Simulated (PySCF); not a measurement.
**Run report: GeH₄, frequency calculation**

System: GeH₄.
Method: RKS PBE0-D4/def2-TZVP, density fitting (PySCF 2.14.0).

The geometry comes from this level: PBE0-D4/def2-TZVP.

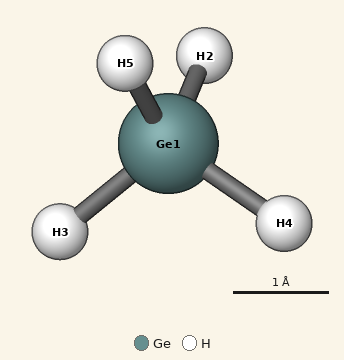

*The input geometry (ball-and-stick view, seen at a tilt; atoms are numbered from 1 in the order of the input). Sticks mark near contacts.*

**The input**
```python
import json, numpy as np
from pyscf import gto, scf, dft, mp, cc
EV, BOHR = 27.211386245988, 0.529177210903
mol = gto.M(atom="""
Ge -0.721215 0.694699 0.189627
H -0.047428 -0.457575 0.946334
H -1.473525 0.137401 -1.025924
H -1.710420 1.408338 1.120401
H 0.346698 1.690288 -0.282038
""", basis="def2-tzvp", charge=0, spin=0, max_memory=7225, verbose=0)
def mean_field(mol, dm=None):
    mf = dft.RKS(mol, xc="pbe0").density_fit()
    mf.conv_tol = 1e-9; mf.grids.level = 4
    mf.kernel(dm0=dm)
    if not mf.converged: mf = mf.newton().run(mf.mo_coeff, mf.mo_occ)
    assert mf.converged
    return mf
def d4(mol):
    from pyscf.dispersion.dftd4 import DFTD4Dispersion
    real = gto.M(atom=[(mol.atom_pure_symbol(i), mol.atom_coord(i)) for i in range(5)], unit='B', charge=mol.charge, spin=None, basis='def2-svp', verbose=0)
    r = DFTD4Dispersion(real, xc="pbe0", atm=True).get_dispersion(grad=True); return r["energy"], r["gradient"]
def energy_and_gradient(mol, dm=None):
    mf = mean_field(mol, dm); e, g = d4(mol)
    return mf, (mf.e_tot + e) * EV, (mf.nuc_grad_method().kernel()[:5] + g) * EV / BOHR
out = {}
from pyscf.hessian import thermo
mf = mean_field(mol); n = mol.natm; h = mf.Hessian().kernel(); x0 = mol.atom_coords()
for i in range(n):
    for a in range(3):
        g = []
        for s in (1, -1):
            x = x0.copy(); x[i, a] += s * 0.005; g.append(d4(mol.set_geom_(x, unit='B', inplace=False))[1])
        h[i, :, a, :] += (g[0] - g[1]) / 0.01
for i in range(n): h[i, i] -= h[i].sum(0)  # translational sum rule: the analytic Hessian lacks the grid's response
w = thermo.harmonic_analysis(mol, h, imaginary_freq=False)['freq_wavenumber']; r = w[w > 0] * 1.239842e-4; T = [298.15, 498.15, 698.15, 898.15]
print("Vibrations: " + " ".join(f"{a:.2f}" for a in w) + f" cm⁻¹, zero-point energy {r.sum() / 2:.6f} eV")
A = [r.sum() / 2 + 8.617333e-5 * t * np.log(1 - np.exp(-r / 8.617333e-5 / t)).sum() for t in T]
out.update(energy=(mf.e_tot + d4(mol)[0]) * EV, converged=True, hessian=(h.transpose(0, 2, 1, 3).reshape(3 * n, -1) * EV / BOHR**2).round(5).tolist(), temperatures=T, free_energy=A)
out['s2'] = mf.spin_square()[0]; out['nelec'] = mol.nelec
print(f"Total energy {out['energy']:.6f} eV, <S^2> {out['s2']:.4f}")
json.dump(out, open("out.json", "w"), default=float)
```

Hardware: 4 threads of Intel Xeon @ 2.60GHz, 23 GiB of memory available, shared host.

Run as:
```bash
OMP_NUM_THREADS=4 python run.py
```

**Output**
```
Vibrations: 820.67 820.76 820.76 923.62 923.63 2168.12 2173.65 2173.89 2173.97 cm⁻¹, zero-point energy 0.805840 eV
Total energy -56575.730662 eV, <S^2> 0.0000
```

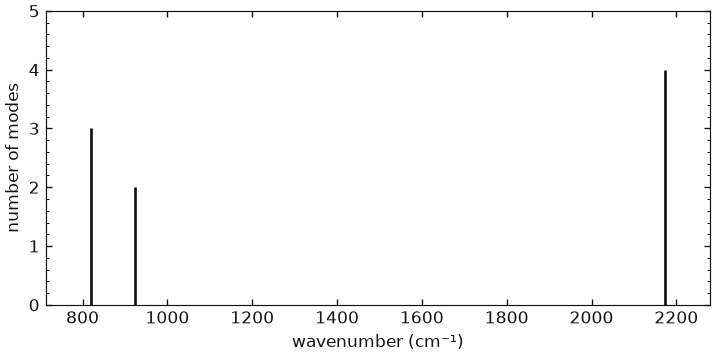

*Harmonic vibrational wavenumbers from the force constants; neighbouring modes closer than 6 cm⁻¹ are counted in one stick.*

9 modes from 821 to 2174 cm⁻¹, none imaginary.

**Key numbers**

- outcome: converged
- total energy: −56575.7307 eV
- wall time: 15 s (CPU time 46 s)
- peak memory: 1 GiB
